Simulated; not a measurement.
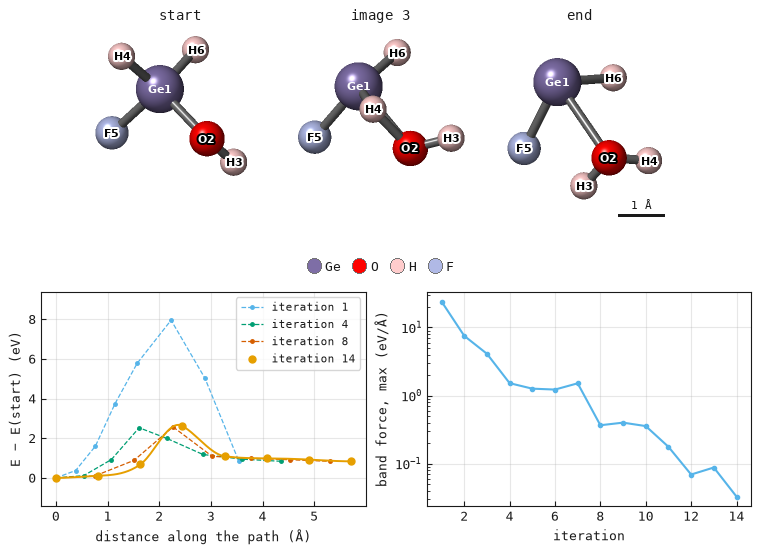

A nudged-elastic-band calculation for GeH3OF. Images are numbered from 0 (start) to 7 (end). The plot follows the band through its iterations. Style: ball-and-stick. Shown from a free direction.

Level of theory: RKS PBE0/def2-SVP.

The input:
```yaml
crystal:
  periodic: [false, false, false]
  atoms:
    - { symbol: Ge, position_ang: [0.361843, -0.071887, 0.060384] }
    - { symbol: O, position_ang: [0.649175, -0.089971, 1.798221] }
    - { symbol: H, position_ang: [-0.153164, -0.18652, 2.322473] }
    - { symbol: H, position_ang: [1.733896, 0.087763, -0.590571] }
    - { symbol: F, position_ang: [-0.582187, 1.344467, -0.306457] }
    - { symbol: H, position_ang: [-0.497663, -1.259151, -0.400849] }
basis:
  gaussian: { orbitals: def2-SVP }
hamiltonian:
  xc: pbe0
neb:
  order_check: false
  images: 6
  f_tol: 0.05
  max_iterations: 60
  climbing: false
  final_atoms:
    - { symbol: Ge, position_ang: [0.14101638, 0.55889473, -0.75778777] }
    - { symbol: O, position_ang: [1.15290917, 0.03999249, 1.16159454] }
    - { symbol: H, position_ang: [0.33418015, 0.30328339, 1.62497174] }
    - { symbol: H, position_ang: [1.19093392, -0.92126179, 1.25676111] }
    - { symbol: F, position_ang: [-1.1467562, 0.87093375, 0.47439708] }
    - { symbol: H, position_ang: [-0.16038342, -1.02714157, -0.87673571] }
  initial_path:
    images:
      - { positions_ang: [[0.361843, -0.071887, 0.060384], [0.649175, -0.089971, 1.798221], [-0.153164, -0.18652, 2.322473], [1.733896, 0.087763, -0.590571], [-0.582187, 1.344467, -0.306457], [-0.497663, -1.259151, -0.400849]] }
      - { positions_ang: [[0.2588261, -0.05110944, 0.04295443], [0.78192921, -0.06488385, 1.74875999], [-0.05136305, -0.2142011, 2.21877461], [1.72692267, 0.0624426, -0.31330234], [-0.64087787, 1.3526326, -0.37895721], [-0.56353705, -1.26017982, -0.43502849]] }
      - { positions_ang: [[0.1558092, -0.03033188, 0.02552486], [0.91468341, -0.0397967, 1.69929898], [0.0504379, -0.24188219, 2.11507623], [1.71994934, 0.03712221, -0.03603368], [-0.69956874, 1.3607982, -0.45145742], [-0.62941111, -1.26120864, -0.46920797]] }
      - { positions_ang: [[0.0527923, -0.00955432, 0.00809529], [1.04743762, -0.01470955, 1.64983796], [0.15223885, -0.26956329, 2.01137784], [1.71297601, 0.01180181, 0.24123498], [-0.75825961, 1.3689638, -0.52395763], [-0.69528516, -1.26223746, -0.50338746]] }
      - { positions_ang: [[0.02124564, 0.08055735, -0.10878639], [1.11939964, 0.00385666, 1.55889133], [0.22185944, -0.19959137, 1.91173481], [1.63541, -0.13234459, 0.50513957], [-0.83891236, 1.3013162, -0.41240704], [-0.64710236, -1.22909325, -0.57137127]] }
      - { positions_ang: [[0.06116922, 0.24000315, -0.32512018], [1.13056948, 0.01590194, 1.42645907], [0.25929967, -0.03196645, 1.81614712], [1.48725131, -0.39531699, 0.75568008], [-0.94152697, 1.15785538, -0.11680567], [-0.48486271, -1.16177602, -0.67315942]] }
      - { positions_ang: [[0.1010928, 0.39944894, -0.54145397], [1.14173932, 0.02794721, 1.29402681], [0.29673991, 0.13565847, 1.72055943], [1.33909262, -0.65828939, 1.0062206], [-1.04414158, 1.01439457, 0.17879571], [-0.32262306, -1.0944588, -0.77494756]] }
      - { positions_ang: [[0.14101638, 0.55889473, -0.75778777], [1.15290917, 0.03999249, 1.16159454], [0.33418015, 0.30328339, 1.62497174], [1.19093392, -0.92126179, 1.25676111], [-1.1467562, 0.87093375, 0.47439708], [-0.16038342, -1.02714157, -0.87673571]] }
```

Run as
```bash
dft run input.yaml --threads 1 --pin off --max-ram 2048MiB --backend cpu --events-out ev --progress --plain --runs-dir out
```

Judge this run.

The run is converged, with reservations. The band converged in 14 iterations. The largest component of the band force went from 24 to 0.033 eV/Å. No image climbed, so unless symmetry puts the highest image on the saddle point, the true maximum along this path can be higher. The first iteration put the highest image at 7.95 eV. The energy climbs by 2.62 eV to image 3 and then falls by 1.78 eV, so the end point sits at +0.84 eV.

Cost: 3.4 min on 1 thread of Arm Neoverse V1, on a shared host, peak memory 0.15 GiB.
